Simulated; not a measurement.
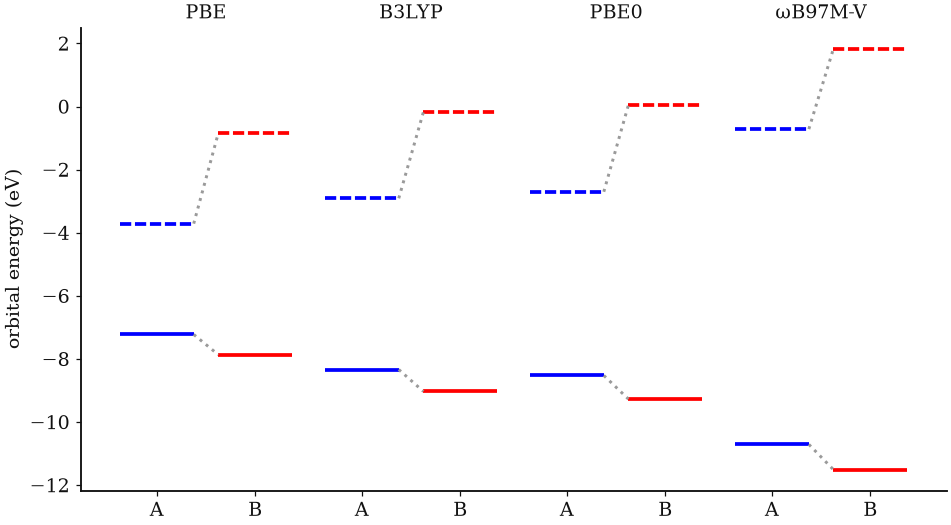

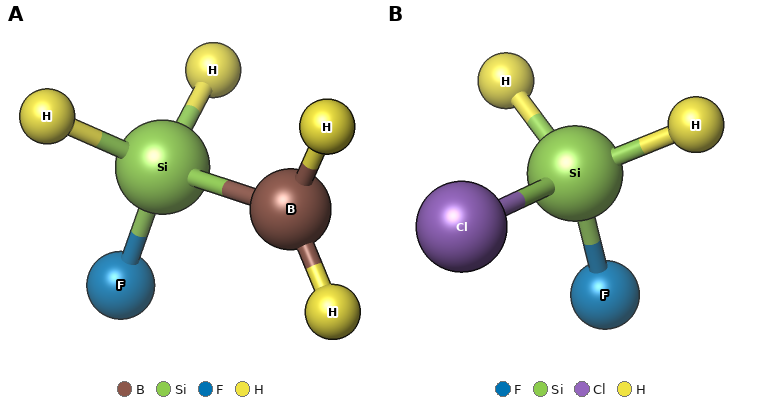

One change: A, BSiH₄F (SMILES B[SiH2]F), becomes B, SiH₂ClF (SMILES F[SiH2]Cl). BH₂ on Si is replaced by Cl. HOMO (solid) and LUMO (dashed) computed in def2-TZVPP at PBE0-D4/def2-TZVP geometries, both minima by their frequencies, gas phase. Empty levels above zero depend strongly on the basis.

Question: What does the change do to HOMO and LUMO?

Answer: PBE: the HOMO falls by 0.64 eV, the LUMO rises by 2.87 eV, and the separation goes from 3.51 to 7.03 eV. B3LYP: the HOMO falls by 0.69 eV, the LUMO rises by 2.73 eV, and the separation goes from 5.43 to 8.85 eV. PBE0: the HOMO falls by 0.75 eV, the LUMO rises by 2.75 eV, and the separation goes from 5.82 to 9.32 eV. ωB97M-V: the HOMO falls by 0.80 eV, the LUMO rises by 2.55 eV, and the separation goes from 10.00 to 13.35 eV.

Question: Do the functionals agree on the effect?

Answer: They agree on the direction for both levels; the HOMO shift lies between −0.80 and −0.64 eV and the LUMO shift between 2.55 and 2.87 eV, while the separations themselves differ by up to 6.5 eV between functionals.
